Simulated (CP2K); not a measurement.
**Pade/SZV-MOLOPT-SR-GTH (core potential) run of CH3F3Si (methyltrifluorosilane)**

Aim: the vertical ionisation energy of CH3F3Si (methyltrifluorosilane) at Pade/SZV-MOLOPT-SR-GTH (core potential), from 2 runs. 

The calculation is run with CP2K 2026.2.

1 further run of the same task is left out (set aside as unsound or not needed).

### Step 1. The structure to begin with

The species is CH3F3Si (8 atoms), meant as a singlet with charge 0. SMILES: `C[Si](F)(F)F`. The shape is that of a PBE0-D4/def2-TZVP optimisation.

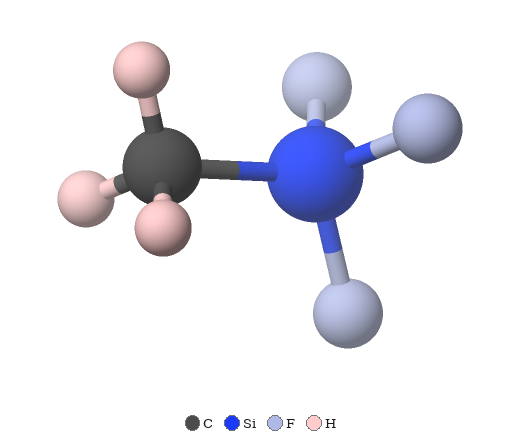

Viewed from a chosen angle; carbon dark grey, silicon blue, fluorine light blue, hydrogen pink.

### Step 2. A single-point energy at Pade/SZV-MOLOPT-SR-GTH (core potential)

File molecule.xyz:

```xyz
8

C     -0.805300    -0.182700     0.524000
Si     0.702800     0.141500    -0.456400
F      1.973400    -0.547200     0.179200
F      0.569400    -0.403000    -1.932400
F      1.014000     1.686000    -0.557800
H     -1.002200    -1.255200     0.579500
H     -0.690300     0.199900     1.540100
H     -1.669800     0.303700     0.067900
```

File qs.inp:

```
&global
  project_name qs
  run_type ENERGY
  print_level MEDIUM
&end global

&force_eval
  method Quickstep
  &dft
    basis_set_file_name BASIS_MOLOPT
    potential_file_name GTH_POTENTIALS
    charge 0
    multiplicity 1
    # Quickstep
    &qs
      method GPW
      eps_default 1.0E-10
    &end qs
    # real-space grids
    &mgrid
      cutoff 400
      rel_cutoff 50
      ngrids 4
    &end mgrid
    # isolated system
    &poisson
      periodic NONE
      poisson_solver MULTIPOLE
    &end poisson
    # SCF settings
    &scf
      scf_guess ATOMIC
      eps_scf 1.0E-06
      max_scf 150
      added_mos 3
      &diagonalization
        algorithm STANDARD
      &end diagonalization
      &mixing
        method DIRECT_P_MIXING
        alpha 0.4
      &end mixing
    &end scf
    &xc
      &xc_functional PADE
      &end xc_functional
    &end xc
    # extra output
    &print
      &moments
        periodic F
        reference COM
        max_moment 1
      &end moments
      &mo ON
        energies T
        occupation_numbers T
        ndigits 6
        &each
          qs_scf 0
        &end each
        add_last NUMERIC
      &end mo
      &hirshfeld OFF
      &end hirshfeld
    &end print
  &end dft
  &subsys
    &cell
      abc [angstrom] 10.6 9.9 10.5
      periodic NONE
    &end cell
    &topology
      coord_file_name molecule.xyz
      coord_file_format XYZ
      &center_coordinates
      &end center_coordinates
    &end topology
    &kind C
      basis_set SZV-MOLOPT-SR-GTH-q4
      potential GTH-PADE-q4
    &end kind
    &kind Si
      basis_set SZV-MOLOPT-SR-GTH-q4
      potential GTH-PADE-q4
    &end kind
    &kind F
      basis_set SZV-MOLOPT-SR-GTH-q7
      potential GTH-PADE-q7
    &end kind
    &kind H
      basis_set SZV-MOLOPT-SR-GTH-q1
      potential GTH-PADE-q1
    &end kind
  &end subsys
&end force_eval
```

Launch:

```bash
$ OMP_NUM_THREADS=1 cp2k.psmp -i qs.inp > qs.out 2>&1
```

Log:

```text
CP2K| version string:                                       CP2K version 2026.2
[...]
 GLOBAL| Method name                                                        CP2K
[...]
 GLOBAL| Run type                                                         ENERGY
[...]
 DFT| Spin restricted Kohn-Sham (RKS) calculation                            RKS
 DFT| Multiplicity                                                             1
[...]
 DFT| Charge                                                                   0
[...]
 FUNCTIONAL| PADE:
 QS| Method:                                                                 GPW
[...]
 QS| Density cutoff [a.u.]:                                                200.0
[...]
 QS| Relative density cutoff [a.u.]:                                        25.0
[...]
                             - Atoms:                                          8
[...]
                             - Spherical basis functions:                     23
[...]
 Number of electrons:                                                         32
[...]
     1 P_Mix/Diag. 0.40E+00    0.3     1.53132792       -83.4808927717 -8.35E+01
[...]
    14 DIIS/Diag.  0.49E-06    0.3     0.00000055       -83.8987015275 -7.11E-14
  *** SCF run converged in    14 steps ***
[...]
  Overlap energy of the core charge distribution:               0.00000171387148
  Self energy of the core charge distribution:               -217.19160148933162
  Core Hamiltonian energy:                                     63.77517685450425
  Hartree energy:                                              87.50832571662551
  Exchange-correlation energy:                                -17.99060432312556
  Total energy:                                               -83.89870152745594
[...]
                     Mulliken Population Analysis
 #  Atom  Element  Kind  Atomic population                           Net charge
       1     C        1          4.519684                             -0.519684
       2     Si       2          2.453198                              1.546802
       3     F        3          7.502414                             -0.502414
       4     F        3          7.502284                             -0.502284
       5     F        3          7.502157                             -0.502157
       6     H        4          0.840147                              0.159853
       7     H        4          0.840077                              0.159923
       8     H        4          0.840039                              0.159961
 # Total charge                             32.000000                  0.000000
[...]
  Dipole moment [Debye]
    X= -0.2706276E+01 Y= -0.5801754E+00 Z=  0.1759078E+01  Total=      3.2794645
 ENERGY| Total FORCE_EVAL ( QS ) energy [hartree]            -83.898701527455941
[...]
```

It took 5.4 s on 1 thread of Arm Neoverse V2, shared host; peak memory 0.75 GiB.

### Step 3. The doublet cation

File calc.inp:

```
&GLOBAL
 PROJECT calc
 RUN_TYPE ENERGY
 PRINT_LEVEL MEDIUM
&END GLOBAL

&FORCE_EVAL
 METHOD QS
 &DFT
  BASIS_SET_FILE_NAME BASIS_MOLOPT
  POTENTIAL_FILE_NAME GTH_POTENTIALS
  CHARGE 1
  MULTIPLICITY 2
  UKS T
  # Quickstep
  &QS
   METHOD GPW
   EPS_DEFAULT 1.0E-10
  &END QS
  &MGRID
   CUTOFF 400
   REL_CUTOFF 50
   NGRIDS 4
  &END MGRID
  &POISSON
   PERIODIC NONE
   POISSON_SOLVER MULTIPOLE
  &END POISSON
  &SCF
   SCF_GUESS ATOMIC
   EPS_SCF 1.0E-06
   MAX_SCF 50
   &OT
    MINIMIZER DIIS
    PRECONDITIONER FULL_SINGLE_INVERSE
   &END OT
   &OUTER_SCF
    EPS_SCF 1.0E-06
    MAX_SCF 10
   &END OUTER_SCF
  &END SCF
  # functional
  &XC
   &XC_FUNCTIONAL PADE
   &END XC_FUNCTIONAL
  &END XC
  # extra output
  &PRINT
   &MOMENTS
    PERIODIC F
    REFERENCE COM
    MAX_MOMENT 1
   &END MOMENTS
   &MO_CUBES
    NLUMO 5
    NHOMO -1
    WRITE_CUBE F
   &END MO_CUBES
   &HIRSHFELD OFF
   &END HIRSHFELD
  &END PRINT
 &END DFT
 &SUBSYS
  &CELL
   ABC 10.6 9.9 10.5
   PERIODIC NONE
  &END CELL
  &COORD
   UNIT bohr
   C     -1.5217964    -0.3452530     0.9902165
   Si     1.3280995     0.2673962    -0.8624710
   F      3.7291855    -1.0340581     0.3386389
   F      1.0760101    -0.7615596    -3.6517068
   F      1.9161823     3.1860782    -1.0540892
   H     -1.8938835    -2.3719842     1.0950963
   H     -1.3044779     0.3777563     2.9103672
   H     -3.1554647     0.5739098     0.1283124
  &END COORD
  &TOPOLOGY
   &CENTER_COORDINATES
   &END CENTER_COORDINATES
  &END TOPOLOGY
  &KIND C
   BASIS_SET SZV-MOLOPT-SR-GTH-q4
   POTENTIAL GTH-PADE-q4
  &END KIND
  &KIND Si
   BASIS_SET SZV-MOLOPT-SR-GTH-q4
   POTENTIAL GTH-PADE-q4
  &END KIND
  &KIND F
   BASIS_SET SZV-MOLOPT-SR-GTH-q7
   POTENTIAL GTH-PADE-q7
  &END KIND
  &KIND H
   BASIS_SET SZV-MOLOPT-SR-GTH-q1
   POTENTIAL GTH-PADE-q1
  &END KIND
 &END SUBSYS
&END FORCE_EVAL
```

Launch:

```bash
$ OMP_NUM_THREADS=1 cp2k.psmp calc.inp > calc.out
```

Log, shortened:

```text
CP2K| version string:                                       CP2K version 2026.2
[...]
 GLOBAL| Method name                                                        CP2K
[...]
 GLOBAL| Run type                                                         ENERGY
[...]
 DFT| Spin unrestricted (spin-polarized) Kohn-Sham calculation               UKS
 DFT| Multiplicity                                                             2
[...]
 DFT| Charge                                                                   1
[...]
 FUNCTIONAL| PADE:
 QS| Method:                                                                 GPW
[...]
 QS| Density cutoff [a.u.]:                                                200.0
[...]
 QS| Relative density cutoff [a.u.]:                                        25.0
[...]
                             - Atoms:                                          8
[...]
                             - Spherical basis functions:                     23
[...]
 Number of electrons:                                                         16
[...]
     1 OT DIIS     0.80E-01    0.5     0.11521712       -81.7573629108 -8.18E+01
[...]
    18 OT DIIS     0.80E-01    0.7     0.00000081       -83.4384968768 -1.22E-10
  *** SCF run converged in    18 steps ***
[...]
  Overlap energy of the core charge distribution:               0.00000171387158
  Self energy of the core charge distribution:               -217.19160148933162
  Core Hamiltonian energy:                                     61.99094699621443
  Hartree energy:                                              89.12920596402265
  Exchange-correlation energy:                                -17.36705006161288
  Total energy:                                               -83.43849687683586
[...]
                     Mulliken Population Analysis
 #  Atom  Element  Kind  Atomic population (alpha,beta) Net charge  Spin moment
       1     C        1         2.413567     2.025351    -0.438918     0.388216
       2     Si       2         1.122308     1.121276     1.756416     0.001033
       3     F        3         3.778378     3.579248    -0.357626     0.199130
       4     F        3         3.778491     3.578720    -0.357211     0.199771
[...]
  Dipole moment [Debye]
    X= -0.4749524E+01 Y= -0.1016975E+01 Z=  0.3085778E+01  Total=      5.7544975
[...]
 HOMO - LUMO gap [eV] :    0.342943
 ENERGY| Total FORCE_EVAL ( QS ) energy [hartree]            -83.438496876835856
[...]
```

Wall time 46 s (1 thread of Arm Neoverse V2, shared host); peak memory 0.82 GiB.

### Step 4. Outcome

Level: Pade/SZV-MOLOPT-SR-GTH (core potential).

| quantity | value |
| --- | --- |
| singlet CH3F3Si: total energy | -83.89870 Eh |
| singlet CH3F3Si: dipole moment | 3.28 D |
| singlet CH3F3Si: HOMO energy | -8.45 eV |
| singlet CH3F3Si: LUMO energy | 2.22 eV |
| singlet CH3F3Si: HOMO–LUMO gap | 10.67 eV |
| doublet cation: total energy | -83.43850 Eh |
| doublet cation: HOMO energy (highest over α and β) | -16.91 eV |
| doublet cation: LUMO energy (lowest over α and β) | -16.57 eV |
| doublet cation: ⟨S²⟩ | 0.751 |
| vertical ionisation energy (to the doublet cation) | 12.523 eV |

In words: The vertical ionisation energy comes to 12.52 eV (289 kcal/mol). The negative HOMO energy of the first species, 8.45 eV, lies 4.08 eV below that difference. In a minimal basis such a difference can be off by several eV, whatever the method.
